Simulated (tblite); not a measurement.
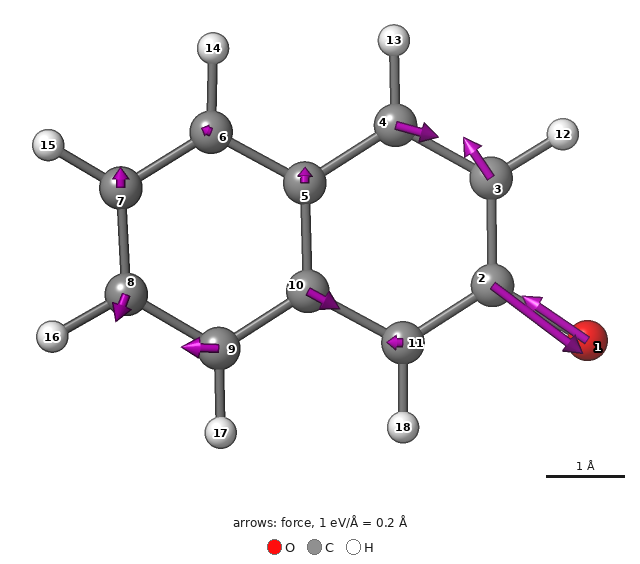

Starting geometry of C10H7O (charge −1) with the computed forces as purple arrows. The picture is a ball-and-stick view, seen face on.

Method: tblite, GFN2-xTB geometry optimisation, gas phase. 

### What follows when this structure is relaxed?

It isn't relaxed: the largest force vector, on C2, is 7.37 eV/Å. The final displacements follow the starting forces only in part (cosine between the two patterns 0.68). The energy falls by 88.0 kJ/mol in 16 geometry steps. The largest move after the best rigid fit is that of C2, 0.12 Å. Largest moves by element: C 0.12 Å, O 0.08 Å, H 0.07 Å. Among the contacts that change: O1–C2 1.420 → 1.256 Å, C2–C3 1.383 → 1.452 Å, C3–C4 1.414 → 1.356 Å, C9–C10 1.372 → 1.420 Å. Among the angles between lasting bonds that change: C3–C2–C11 121.8° → 114.5°, O1–C2–C11 117.5° → 124.1°, C2–C11–H18 122.5° → 117.7°.

Cost: the GFN2-xTB geometry optimisation behind this (18 atoms in its input) took 0.2 s (wall time) on 2 threads of AMD EPYC 7R43, with a peak memory of 0.18 GiB. The host was shared with other jobs, which can slow a run.
